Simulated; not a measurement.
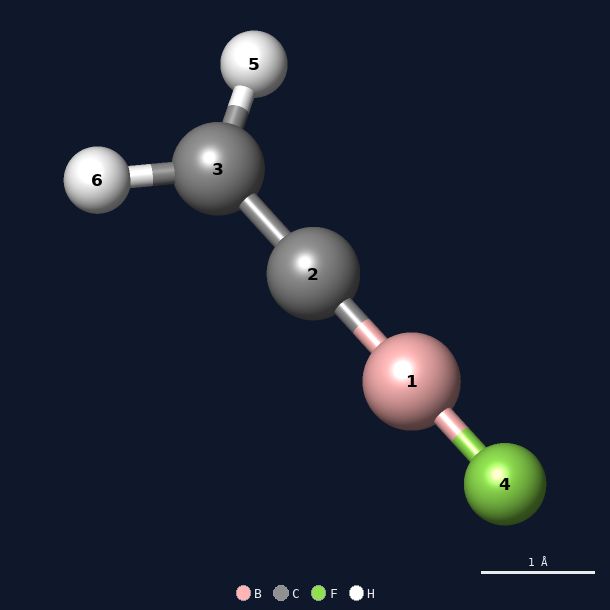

Orthographic view with a scale bar. The computed structure is the end point of a PBE0-D4/def2-TZVP optimisation. No frequency run is at hand to confirm it as a minimum.

Give an XYZ file in the frame of the picture: x to the right, y up, z towards the viewer, origin at the mean of the atomic positions.

```xyz
6
C2H2BF
B    1.00  -1.09   0.42
C    0.12  -0.13   0.05
C   -0.73   0.80  -0.31
F    1.83  -2.01   0.78
H   -0.41   1.73  -0.78
H   -1.81   0.70  -0.16
```

The PBE0-D4/def2-TZVP run behind this (6 atoms in its input) needed 11 s of wall time on 2 threads of Arm Neoverse V1. The host was shared, so the time is rough. The program was a development build.
